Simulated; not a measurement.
**C5H13Cl2NOZr: density, localisation and related maps**

Input file:

```
crystal:
  periodic: [false, false, false]
  atoms:
    - {symbol: C, position_ang: [2.179528, -1.623701, -2.296015]}
    - {symbol: O, position_ang: [0.940495, -1.002575, -2.154727]}
    - {symbol: Zr, position_ang: [-0.760154, -0.190864, -2.122016]}
    - {symbol: Cl, position_ang: [-2.465285, -1.740994, -2.691916]}
    - {symbol: Cl, position_ang: [-0.850002, 1.680392, -3.579604]}
    - {symbol: N, position_ang: [-1.112555, 0.459700, -0.261057]}
    - {symbol: C, position_ang: [-0.496274, 0.509856, 1.063158]}
    - {symbol: C, position_ang: [-1.389960, -0.223641, 2.061385]}
    - {symbol: C, position_ang: [-0.331938, 1.968398, 1.486248]}
    - {symbol: C, position_ang: [0.867193, -0.163498, 1.005318]}
    - {symbol: H, position_ang: [2.049723, -2.651482, -2.646518]}
    - {symbol: H, position_ang: [2.696947, -1.642515, -1.331826]}
    - {symbol: H, position_ang: [2.795994, -1.078569, -3.016314]}
    - {symbol: H, position_ang: [-2.028465, 0.908500, -0.217544]}
    - {symbol: H, position_ang: [-2.378483, 0.241487, 2.110407]}
    - {symbol: H, position_ang: [-1.520391, -1.265983, 1.763454]}
    - {symbol: H, position_ang: [-0.957208, -0.198607, 3.064736]}
    - {symbol: H, position_ang: [0.122831, 2.038675, 2.477649]}
    - {symbol: H, position_ang: [-1.302013, 2.471673, 1.525291]}
    - {symbol: H, position_ang: [0.299073, 2.504026, 0.774081]}
    - {symbol: H, position_ang: [0.774147, -1.209325, 0.702194]}
    - {symbol: H, position_ang: [1.342146, -0.135880, 1.987876]}
    - {symbol: H, position_ang: [1.524632, 0.344927, 0.295752]}
basis:
  gaussian: {orbitals: def2-TZVPP}
hamiltonian: {xc: pbe0, dispersion: d4}
output: {orbitals: {seedname: orbitals}}
```

Launched as:

```sh
dft run in.yaml --threads 4 --pin off --events-out ev --progress --plain --max-ram 66560MiB --backend cuda --devices 0, --max-vram 37GiB
```

Geometry: PBE0-D4/def2-TZVP; core potentials replace the inner electrons of Zr.

Computed with RKS PBE0-D4/def2-TZVPP.

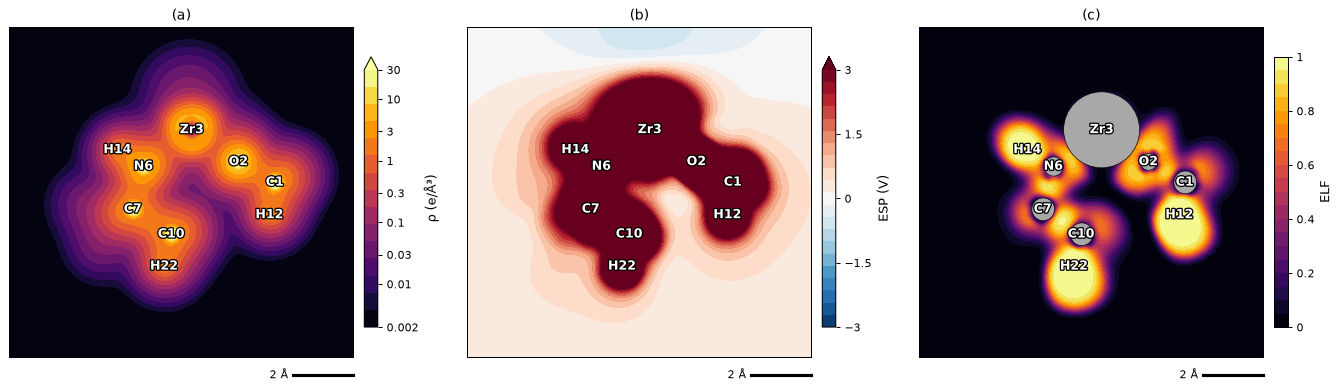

Figure 1. (a) electron density; (b) electrostatic potential; (c) ELF on the plane of atoms O2, C1 and H12. Grey discs cover the atomic cores in the ELF map.

### Describe what can be read from this map.

- The plane passes through C, O, Zr, N and H nuclei.
- C–O (1.39 Å): the density is about 2.1 e/Å³ at the midpoint, with its minimum of 1.8 e/Å³ about 0.5 Å from C; the ELF peaks at about 0.85 between the atoms: a shared but strongly polarised pair.
- C–N (1.46 Å): ρ at the midpoint is about 1.9 e/Å³; the ELF peaks at about 0.90 between the atoms (a covalent bond).
- C–C (1.52 Å): the density is about 1.7 e/Å³ at the midpoint; the ELF peaks at about 0.95 between the atoms; localised, covalent bonding.
- Zr–O (1.88 Å): the density is about 0.99 e/Å³ at the midpoint; the ELF peaks at about 0.75 in the valence shell of O, 0.5 Å from its nucleus, and drops to about 0.25 between the two atoms.
- Zr–N (2.00 Å): the density is about 0.91 e/Å³ at the midpoint; the ELF peaks at about 0.90 in the valence shell of N, 0.6 Å from its nucleus, and drops to about 0.30 between the two atoms.
- In this plane, outside the dense part of the molecule, the potential is most negative (−0.6 V) near Cl5, which lies off the plane.

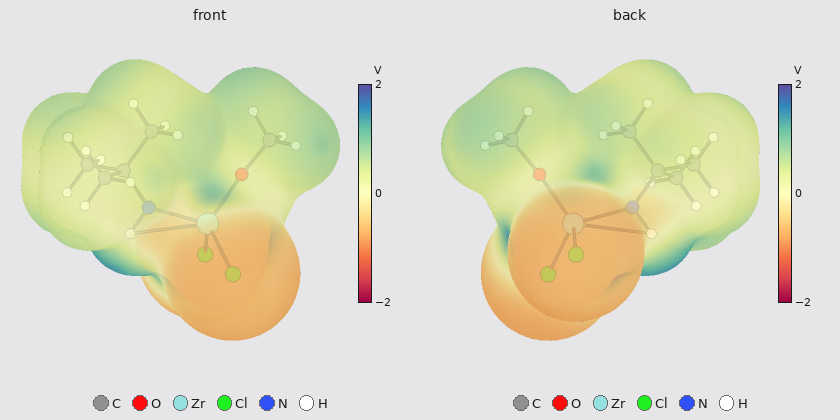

Figure 2. The electrostatic potential painted on the density surface at 0.001 e/bohr³, seen from the front and from behind; red is negative and blue positive.

### Where is the surface potential most negative and most positive?

The most negative region (about −0.8 V) lies over Cl4 and Cl5, the most positive (about +1.5 V) over Zr3.

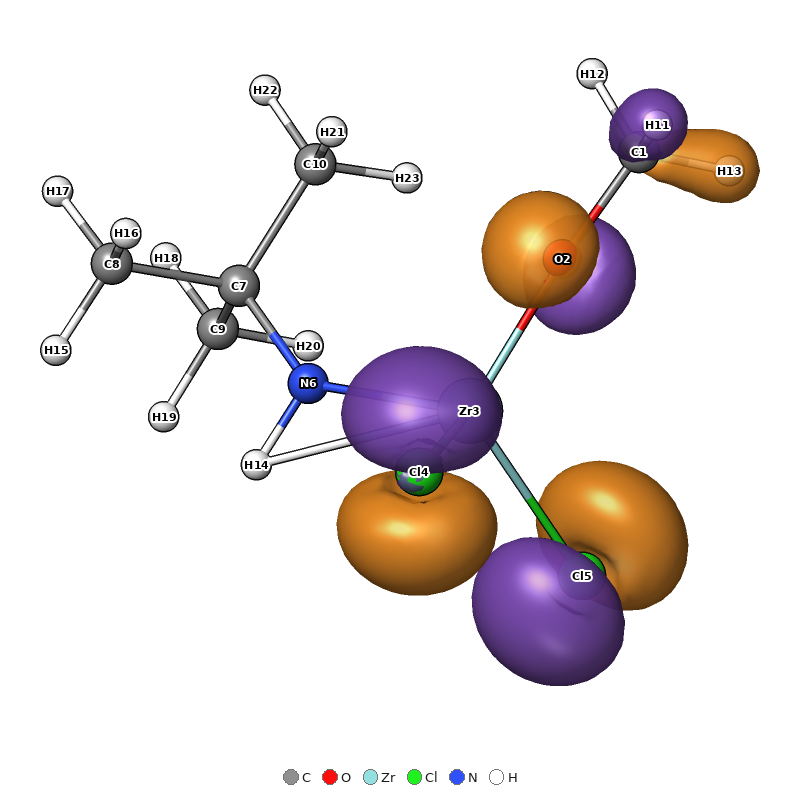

Figure 3. The HOMO−1 at ±0.15 Å⁻³ᐟ² (orange and purple are the two phases), seen at an oblique angle.

### Describe this orbital and give its energy.

By Hirshfeld shares it lies mainly on Cl4 (about 35 %), Cl5 (about 35 %) and O2 (about 15 %); largely a combination of lone pairs on Cl4, Cl5 and O2. Its energy is −8.62 eV.

Timing: the PBE0-D4/def2-TZVPP single point behind this (23 atoms in its input) took 10 s on one NVIDIA H100 GPU, with 4 threads of AMD EPYC 7R13. The host and GPU were shared, so the time is rough. The program was a development build.
